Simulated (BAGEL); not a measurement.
# C2H2F2O (SMILES FC1OC1F): HF/6-31G(d) (density fitting with qzvpp-jkfit, spherical functions)

What is the electronic atomisation energy of C2H2F2O at HF/6-31G* (density fitting with qzvpp-jkfit, spherical functions)? 

The results are computed with BAGEL 1.2.2.

19 further runs of the same task are left out: 1 that didn't finish, 18 set aside as unsound or not needed.

**1. The molecule**

The species is C2H2F2O (7 atoms), meant as a singlet with charge 0. As SMILES, `FC1OC1F`. Geometry: relaxed at PBE0-D4/def2-TZVP.

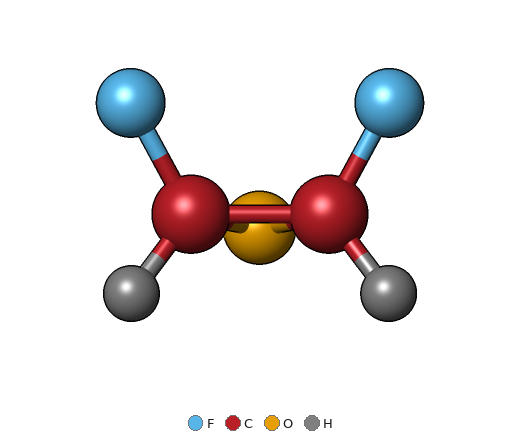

Viewed from a chosen angle; fluorine blue, carbon red, oxygen amber, hydrogen grey.

**2. The energy at HF/6-31G(d) (density fitting with qzvpp-jkfit, spherical functions)**

File calc.json:

```json
{ "bagel": [

{
  "title": "molecule",
  "basis": "6-31gs.json",
  "df_basis": "qzvpp-jkfit",
  "angstrom": true,
  "geometry": [
    { "atom": "F", "xyz": [   -1.664000,    0.243600,    0.558700 ] },
    { "atom": "C", "xyz": [   -0.421700,   -0.262000,    0.552400 ] },
    { "atom": "O", "xyz": [   -0.074300,   -0.991300,   -0.585800 ] },
    { "atom": "C", "xyz": [    0.527200,    0.256600,   -0.415700 ] },
    { "atom": "F", "xyz": [    0.116200,    1.216500,   -1.257500 ] },
    { "atom": "H", "xyz": [   -0.164000,   -0.696100,    1.514300 ] },
    { "atom": "H", "xyz": [    1.606300,    0.271400,   -0.291800 ] }
  ]
},
{
  "title": "hf"
},
{
  "title": "print",
  "file": "orbitals.molden",
  "orbitals": true
}

]}
```

The basis set 6-31G* is read from a file made from the Basis Set Exchange's data (not shown).

Command:

```bash
$ BAGEL_NUM_THREADS=1 BAGEL calc.json > calc.out
```

The log of the run:

```text
* using 1 threads per process

  ===============================================================
  ===============================================================

  *** Geometry ***

  { "atom" : "F", "xyz" : [     -3.144504,      0.460337,      1.055790 ] },
  { "atom" : "C", "xyz" : [     -0.796898,     -0.495108,      1.043885 ] },
  { "atom" : "O", "xyz" : [     -0.140407,     -1.873286,     -1.107002 ] },
  { "atom" : "C", "xyz" : [      0.996264,      0.484904,     -0.785559 ] },
  { "atom" : "F", "xyz" : [      0.219586,      2.298852,     -2.376331 ] },
  { "atom" : "H", "xyz" : [     -0.309915,     -1.315438,      2.861612 ] },
  { "atom" : "H", "xyz" : [      3.035467,      0.512872,     -0.551422 ] },

  Number of auxiliary basis functions:      417

  Since a DF basis is specified, we compute 2- and 3-index integrals:
    o Being stored without compression. Storage requirement is 0.018 GB

  Number of basis functions:       74
  Number of electrons      :       40

    * METHOD: MOLECULE                             0.14

  *** RHF ***

  === Nuclear Repulsion ===
   185.0079652992

      * DIIS with orbital gradients will be used.

  === RHF iteration (6-31gs.json) ===
      0       -350.33259715          0.02503521           0.03
      1       -350.48243852          0.01702309           0.03
      2       -350.57360108          0.00173529           0.03
      3       -350.57541414          0.00052248           0.03
      4       -350.57555391          0.00018858           0.03
      5       -350.57558249          0.00006448           0.03
      6       -350.57558569          0.00002329           0.03
      7       -350.57558612          0.00000410           0.03
      8       -350.57558613          0.00000185           0.03
      9       -350.57558613          0.00000061           0.03
     10       -350.57558613          0.00000019           0.03
     11       -350.57558613          0.00000008           0.03
     12       -350.57558613          0.00000002           0.03
     13       -350.57558613          0.00000001           0.03
    * SCF iteration converged.

    * Permanent dipole moment:
           (   -0.898064,     0.025937,    -0.866401) a.u.

    * METHOD: HF                                   0.56

    * METHOD: PRINT                                0.01

  ===============================================================
```

It took 0.86 s on 1 thread of Arm Neoverse V2, shared host; peak memory 0.091 GiB.

**3. The C atom, same level**

File calc.json:

```json
{ "bagel": [

{
  "title": "molecule",
  "basis": "6-31gs.json",
  "df_basis": "qzvpp-jkfit",
  "angstrom": "true",
  "geometry": [
    { "atom": "C", "xyz": [    0.000000,    0.000000,    0.000000 ] }
  ]
},
{ "title": "uhf", "nopen": 2 },
{ "title": "print", "file": "orbitals.molden", "orbitals": "true" }

]}
```

The basis set 6-31G* is read from a file made from the Basis Set Exchange's data (not shown).

Run the same way, it converges to -37.68057 Eh (log not shown).

**4. The F atom, same level**

File input.json:

```json
{ "bagel": [

{
  "title": "molecule",
  "basis": "6-31gs.json",
  "df_basis": "qzvpp-jkfit",
  "angstrom": "true",
  "geometry": [
    { "atom": "F", "xyz": [    0.000000,    0.000000,    0.000000 ] }
  ]
},
{ "title": "uhf", "nopen": 1 },
{ "title": "print", "file": "orbitals.molden", "orbitals": "true" }

]}
```

The basis set 6-31G* is read from a file made from the Basis Set Exchange's data (not shown).

Run the same way, it converges to -99.36340 Eh (log not shown).

**5. The H atom at the same level**

File input.json:

```json
{ "bagel" : [

{
  "title" : "molecule",
  "basis" : "6-31gs.json",
  "df_basis" : "qzvpp-jkfit",
  "angstrom" : true,
  "geometry" : [
    { "atom" : "H", "xyz" : [       0.000000,       0.000000,       0.000000 ] }
  ]
},

{ "title" : "uhf", "nopen" : 1 },

{ "title" : "print", "file" : "orbitals.molden", "orbitals" : true }

]}
```

The basis set 6-31G* is read from a file made from the Basis Set Exchange's data (not shown).

Run the same way, it converges to -0.49823 Eh (log not shown).

**6. The O atom, same level**

File job.json:

```json
{ "bagel" : [

{
  "title" : "molecule",
  "basis" : "6-31gs.json",
  "df_basis" : "qzvpp-jkfit",
  "angstrom" : "true",
  "geometry" : [
    { "atom" : "O", "xyz" : [       0.000000,       0.000000,       0.000000 ] }
  ]
},

{
  "title" : "uhf",
  "nopen" : 2
},

{
  "title" : "print",
  "file" : "orbitals.molden",
  "orbitals" : "true"
}

]}
```

The basis set 6-31G* is read from a file made from the Basis Set Exchange's data (not shown).

Command:

```bash
$ BAGEL_NUM_THREADS=1 BAGEL job.json > job.out
```

The log of the run:

```text
* using 1 threads per process

  ===============================================================
  ===============================================================

  *** Geometry ***

  { "atom" : "O", "xyz" : [      0.000000,      0.000000,      0.000000 ] },

  Number of auxiliary basis functions:       77

  Since a DF basis is specified, we compute 2- and 3-index integrals:
    o Being stored without compression. Storage requirement is 0.000 GB

  Number of basis functions:       14
  Number of electrons      :        8

    * METHOD: MOLECULE                             0.01

  *** Open-shell HF ***

  === Nuclear Repulsion ===
     0.0000000000

      * DIIS with orbital gradients will be used.

  === UHF iteration (6-31gs.json) ===
      0        -74.77174474          0.01805609           0.00
      1        -74.78177491          0.00548005           0.00
      2        -74.78290854          0.00208081           0.00
      3        -74.78314815          0.00037351           0.00
      4        -74.78316225          0.00011688           0.00
      5        -74.78316393          0.00000400           0.00
      6        -74.78316401          0.00000178           0.00
      7        -74.78316403          0.00000070           0.00
      8        -74.78316403          0.00000004           0.00
      9        -74.78316403          0.00000000           0.00
    * SCF iteration converged.

    * S^2 (UHF) is 2.0055

    * Permanent dipole moment:
           (   -0.000000,    -0.000000,    -0.000000) a.u.

    * METHOD: UHF                                  0.02

    * METHOD: PRINT                                0.00

  ===============================================================
```

Run time: 0.18 s. Hardware: 1 thread of Arm Neoverse V2, shared host.

**7. What came out**

At HF/6-31G* (density fitting with qzvpp-jkfit, spherical functions):

| quantity | value |
| --- | --- |
| molecule: total energy | -350.57559 Eh |
| molecule: dipole moment | 3.17 D |
| molecule: HOMO energy | -12.74 eV |
| molecule: LUMO energy | 6.79 eV |
| molecule: HOMO–LUMO gap | 19.54 eV |
| C atom: total energy | -37.68057 Eh |
| C atom: dipole moment | 0.00 D |
| C atom: ⟨S²⟩ | 2.005 |
| F atom: total energy | -99.36340 Eh |
| F atom: dipole moment | 0.00 D |
| F atom: ⟨S²⟩ | 0.753 |
| H atom: total energy | -0.49823 Eh |
| H atom: dipole moment | 0.00 D |
| H atom: ⟨S²⟩ | 0.750 |
| O atom: total energy | -74.78316 Eh |
| O atom: dipole moment | 0.00 D |
| O atom: ⟨S²⟩ | 2.006 |
| electronic atomisation energy | 19.266 eV |

Taking the molecule apart into free atoms costs 19.27 eV (1859 kJ/mol), before zero-point energy and without spin-orbit coupling. Hartree–Fock lacks the correlation of the bonding pairs, which as a rule makes this value much too low; in minimal bases other errors can mask that.
